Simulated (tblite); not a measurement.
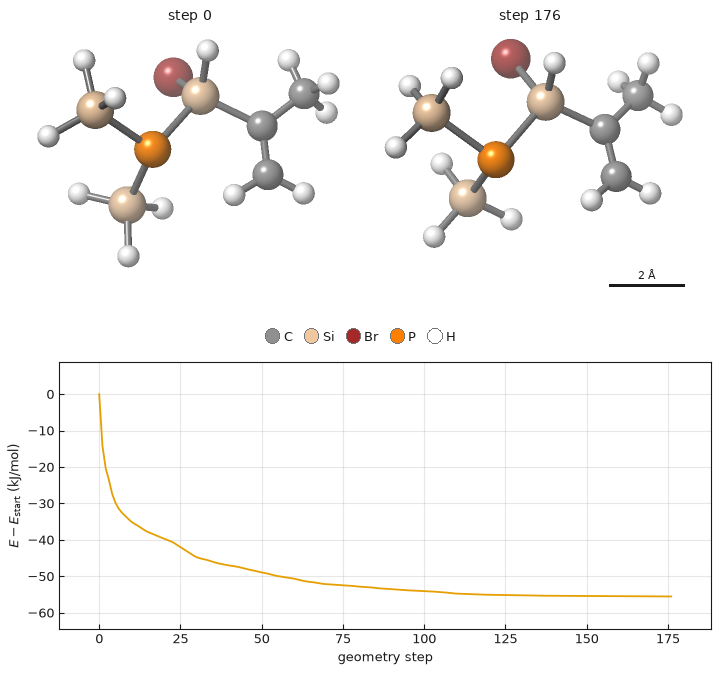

First and last geometry of a relaxation of C3H12BrPSi3, with the history of the run. Style: ball-and-stick. Shown at a tilt.

Theory: tblite, GFN2-xTB geometry optimisation, gas phase. 

Question: Read the history and describe the run.

Answer: It converged. The largest moves after the best rigid fit, 1.08 Å, are those of H atoms. By element the largest moves are H 1.08 Å, Br 1.05 Å, Si 0.59 Å, P 0.45 Å, C 0.40 Å. Some distances before and after: P–Si 2.173 → 2.232 Å, C–H 1.135 → 1.088 Å, H–Si 1.494 → 1.459 Å, C–Si 1.856 → 1.885 Å. Among the angles between lasting bonds that change: Si–P–Si 116.3° → 103.0°, P–Si–H 116.4° → 105.4°, Si–P–Si 110.0° → 100.2°. Among other motions, groups turn about C–C by about 45°, P–Si by about 40°, P–Si by about 30°. The energy falls by 55.5 kJ/mol in 176 geometry steps.

The GFN2-xTB geometry optimisation behind this (20 atoms in its input) needed 5 s (wall time) on one thread of Intel Xeon at 2.7 GHz, with a peak memory of 0.18 GiB. The host was shared, so the time is rough.
